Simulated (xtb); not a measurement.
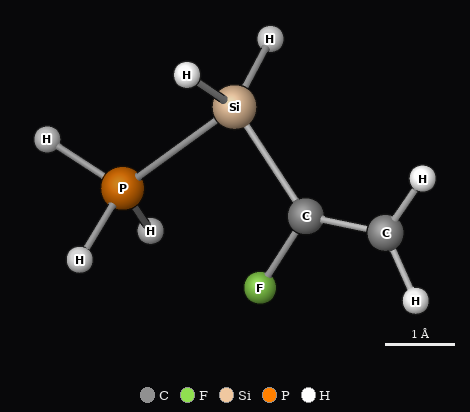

The structure as given in the input (ball-and-stick view, seen at a tilt).

C2H7FPSi (charge +1): geometry relaxation (part 1 of 3)

System: C2H7FPSi, charge +1, SMILES C=C(F)[SiH2][PH3+].
Method: GFN2-xTB (xtb 6.7.1).

The geometry comes from this level: GFN2-xTB.

The program's output:
```
* xtb version 6.7.1
   ID    Z sym.   atoms
    1    6 C      1, 2
    2    9 F      3
    3   14 Si     4
    4   15 P      5
    5    1 H      6-12

           -------------------------------------------------
          |                Calculation Setup                |
           -------------------------------------------------

          program call               : xtb --ohess vtight --parallel 1 -- start.xyz
          coordinate file            : start.xyz
          omp threads                :                     1

           -------------------------------------------------
          |                 G F N 2 - x T B                 |
           -------------------------------------------------

      * Hamiltonian:
        H0-scaling (s, p, d)           1.850000    2.230000    2.230000
        zeta-weighting                 0.500000
      * Dispersion:
        s8                             2.700000
        a1                             0.520000
        a2                             5.000000
        s9                             5.000000
      * Repulsion:
        kExp                           1.500000    1.000000
        rExp                           1.000000
      * Coulomb:
        alpha                          2.000000
        third order                    shell-resolved
        anisotropic                    true
        a3                             3.000000
        a5                             4.000000
        cn-shift                       1.200000
        cn-exp                         4.000000
        max-rad                        5.000000

          ...................................................
          :                      SETUP                      :
          :.................................................:
          :  # basis functions                  39          :
          :  # atomic orbitals                  37          :
          :  # shells                           19          :
          :  # electrons                        30          :
          :  max. iterations                   250          :
          :  Hamiltonian                  GFN2-xTB          :
          :  restarted?                      false          :
          :  GBSA solvation                  false          :
          :  PC potential                    false          :
          :  electronic temp.          300.0000000     K    :
          :  accuracy                    1.0000000          :
          :  -> integral cutoff          0.2500000E+02      :
          :  -> integral neglect         0.1000000E-07      :
          :  -> SCF convergence          0.1000000E-05 Eh   :
          :  -> wf. convergence          0.1000000E-03 e    :
          :  Broyden damping             0.4000000          :
          :  net charge                          1          :
          :  unpaired electrons                  0          :
          ...................................................

 iter      E             dE          RMSdq      gap      omega  full diag
   1    -16.4368916 -0.164369E+02  0.713E+00    4.68       0.0  T
   2    -16.5006316 -0.637401E-01  0.394E+00    3.89       1.0  T
   3    -16.4922289  0.840274E-02  0.305E+00    4.47       1.0  T
   4    -16.5195487 -0.273198E-01  0.157E+00    4.37       1.0  T
   5    -16.5225883 -0.303959E-02  0.947E-01    4.29       1.0  T
   6    -16.5223403  0.247945E-03  0.306E-01    4.32       1.0  T
   7    -16.5230113 -0.671001E-03  0.167E-01    4.26       1.0  T
   8    -16.5230444 -0.331069E-04  0.232E-02    4.27       1.2  T
   9    -16.5230456 -0.119824E-05  0.104E-02    4.27       2.8  T
  10    -16.5230456  0.286326E-07  0.566E-03    4.27       5.1  T
  11    -16.5230457 -0.795149E-07  0.102E-03    4.27      28.3  T
  12    -16.5230457 -0.299603E-08  0.365E-04    4.27      79.2  T
  13    -16.5230457 -0.203951E-09  0.116E-04    4.27     249.2  T

   *** convergence criteria satisfied after 13 iterations ***

         #    Occupation            Energy/Eh            Energy/eV
      -------------------------------------------------------------
         1        2.0000           -0.9856894             -26.8220
       ...           ...                  ...                  ...
         9        2.0000           -0.6663788             -18.1331
        10        2.0000           -0.6606027             -17.9759
        11        2.0000           -0.6325999             -17.2139
        12        2.0000           -0.6319593             -17.1965
        13        2.0000           -0.6196779             -16.8623
        14        2.0000           -0.5958291             -16.2133
        15        2.0000           -0.5855561             -15.9338 (HOMO)
        16                         -0.4284744             -11.6594 (LUMO)
        17                         -0.4228806             -11.5072
        18                         -0.3971404             -10.8067
        19                         -0.3897303             -10.6051
        20                         -0.3433169              -9.3421
       ...                                ...                  ...
        37                          1.1118575              30.2552
      -------------------------------------------------------------
                  HL-Gap            0.1570817 Eh            4.2744 eV
             Fermi-level           -0.5070152 Eh          -13.7966 eV

 SCC (total)                   0 d,  0 h,  0 min,  0.011 sec
 SCC setup                      ...        0 min,  0.000 sec (  0.853%)
 Dispersion                     ...        0 min,  0.000 sec (  0.497%)
 classical contributions        ...        0 min,  0.000 sec (  0.106%)
 integral evaluation            ...        0 min,  0.001 sec ( 12.370%)
 iterations                     ...        0 min,  0.006 sec ( 58.601%)
 molecular gradient             ...        0 min,  0.003 sec ( 26.575%)
 printout                       ...        0 min,  0.000 sec (  0.869%)

         :::::::::::::::::::::::::::::::::::::::::::::::::::::
         ::                     SUMMARY                     ::
         :::::::::::::::::::::::::::::::::::::::::::::::::::::
         :: total energy             -16.359795669754 Eh    ::
         :: gradient norm              0.000846088008 Eh/a0 ::
         :: HOMO-LUMO gap              4.274409507370 eV    ::
         ::.................................................::
         :: SCC energy               -16.523035614795 Eh    ::
         :: -> isotropic ES            0.117378674342 Eh    ::
         :: -> anisotropic ES         -0.009031519366 Eh    ::
         :: -> anisotropic XC          0.002596689546 Eh    ::
         :: -> dispersion             -0.006734438858 Eh    ::
         :: repulsion energy           0.163239945041 Eh    ::
         :: add. restraining           0.000000000000 Eh    ::
         :: total charge               1.000000000000 e     ::
         :::::::::::::::::::::::::::::::::::::::::::::::::::::

      -----------------------------------------------------------
     |                   =====================                   |
     |                        A N C O P T                        |
     |                   =====================                   |
     |               Approximate Normal Coordinate               |
     |                Rational Function Optimizer                |
      -----------------------------------------------------------

          ...................................................
          :                      SETUP                      :
          :.................................................:
          :   optimization level         verytight          :
          :   max. optcycles                   240          :
          :   ANC micro-cycles                  20          :
          :   degrees of freedom                30          :
          :.................................................:
          :   RF solver                   davidson          :
          :   write xtbopt.log                true          :
          :   linear?                        false          :
          :   energy convergence         0.1000000E-06 Eh   :
          :   grad. convergence          0.2000000E-03 Eh/α :
          :   maximum RF displ.          1.0000000          :
          :   Hlow (freq-cutoff)         0.1000000E-01      :
          :   Hmax (freq-cutoff)         5.0000000          :
          :   S6 in model hess.         20.0000000          :
          ...................................................

generating ANC from exact Hessian ...
Using Lindh-Hessian (1995)
 Shifting diagonal of input Hessian by    9.8217624090542761E-003
 Lowest  eigenvalues of input Hessian
    0.000000    0.000000    0.000000    0.000000    0.000000    0.000000
    0.010000    0.010810    0.012430    0.013628    0.014643    0.015417
    0.017162    0.017741    0.023991    0.029476    0.036648    0.044984
 Highest eigenvalues
    0.746225    0.788342    0.797192    1.183278    1.497046    1.922289

........................................................................
.............................. CYCLE    1 ..............................
........................................................................

 iter      E             dE          RMSdq      gap      omega  full diag
   1    -16.5230457 -0.165230E+02  0.347E-05    4.27       0.0  T
   2    -16.5230457 -0.242650E-11  0.220E-05    4.27    1309.4  T
   3    -16.5230457 -0.863309E-12  0.143E-05    4.27    2013.5  T
     SCC iter.                  ...        0 min,  0.002 sec
     gradient                   ...        0 min,  0.003 sec
 * total energy  :   -16.3597957 Eh     change       -0.2350120E-10 Eh
   gradient norm :     0.0008459 Eh/α   predicted     0.0000000E+00 (-100.00%)
   displ. norm   :     0.0112822 α      lambda       -0.1641914E-05
   maximum displ.:     0.0079940 α      in ANC's #1, #2, #4, ...

........................................................................
.............................. CYCLE    2 ..............................
........................................................................

 iter      E             dE          RMSdq      gap      omega  full diag
   1    -16.5233770 -0.165234E+02  0.128E-02    4.28       0.0  T
   2    -16.5233770 -0.487048E-07  0.760E-03    4.28       3.8  T
   3    -16.5233769  0.905179E-07  0.478E-03    4.28       6.0  T
   4    -16.5233770 -0.112817E-06  0.191E-03    4.28      15.1  T
   5    -16.5233770 -0.155798E-07  0.642E-04    4.28      45.0  T
   6    -16.5233770 -0.312859E-09  0.318E-04    4.28      90.9  T
     SCC iter.                  ...        0 min,  0.003 sec
     gradient                   ...        0 min,  0.003 sec
 * total energy  :   -16.3597966 Eh     change       -0.8921627E-06 Eh
   gradient norm :     0.0003676 Eh/α   predicted    -0.8212707E-06 (  -7.95%)
   displ. norm   :     0.0079138 α      lambda       -0.6154229E-06
   maximum displ.:     0.0057001 α      in ANC's #1, #2, #4, ...

........................................................................
.............................. CYCLE    3 ..............................
........................................................................

 iter      E             dE          RMSdq      gap      omega  full diag
   1    -16.5233846 -0.165234E+02  0.940E-03    4.28       0.0  T
   2    -16.5233847 -0.204161E-07  0.569E-03    4.28       5.1  T
   3    -16.5233847  0.136298E-07  0.234E-03    4.28      12.3  T
   4    -16.5233847 -0.872632E-09  0.162E-03    4.28      17.9  T
   5    -16.5233847 -0.184281E-07  0.454E-04    4.28      63.6  T
   6    -16.5233847 -0.210530E-09  0.233E-04    4.28     124.1  T
     SCC iter.                  ...        0 min,  0.002 sec
     gradient                   ...        0 min,  0.003 sec
 * total energy  :   -16.3597970 Eh     change       -0.4267586E-06 Eh
   gradient norm :     0.0003326 Eh/α   predicted    -0.3058269E-06 ( -28.34%)
   displ. norm   :     0.0059555 α      lambda       -0.2898690E-06
   maximum displ.:     0.0042339 α      in ANC's #1, #2, #12, ...

........................................................................
.............................. CYCLE    4 ..............................
........................................................................

 iter      E             dE          RMSdq      gap      omega  full diag
   1    -16.5232751 -0.165233E+02  0.775E-03    4.28       0.0  T
   2    -16.5232751 -0.325616E-08  0.485E-03    4.28       6.0  T
   3    -16.5232751  0.162419E-07  0.156E-03    4.28      18.5  T
   4    -16.5232751 -0.176391E-07  0.586E-04    4.28      49.2  T
   5    -16.5232751 -0.702212E-09  0.199E-04    4.28     144.8  T
     SCC iter.                  ...        0 min,  0.002 sec
     gradient                   ...        0 min,  0.003 sec
 * total energy  :   -16.3597972 Eh     change       -0.1804415E-06 Eh
   gradient norm :     0.0001442 Eh/α   predicted    -0.1443110E-06 ( -20.02%)
   displ. norm   :     0.0038220 α      lambda       -0.1254566E-06
   maximum displ.:     0.0027903 α      in ANC's #1, #2, #7, ...

........................................................................
.............................. CYCLE    5 ..............................
........................................................................
```

The xtb run behind this (12 atoms in its input) took 0.65 s (wall time) on one thread of Arm Neoverse N1. Launch command: `xtb --ohess vtight --parallel 1 -- start.xyz > start.out 2> xtb.err`. The host was shared, so the time is rough.
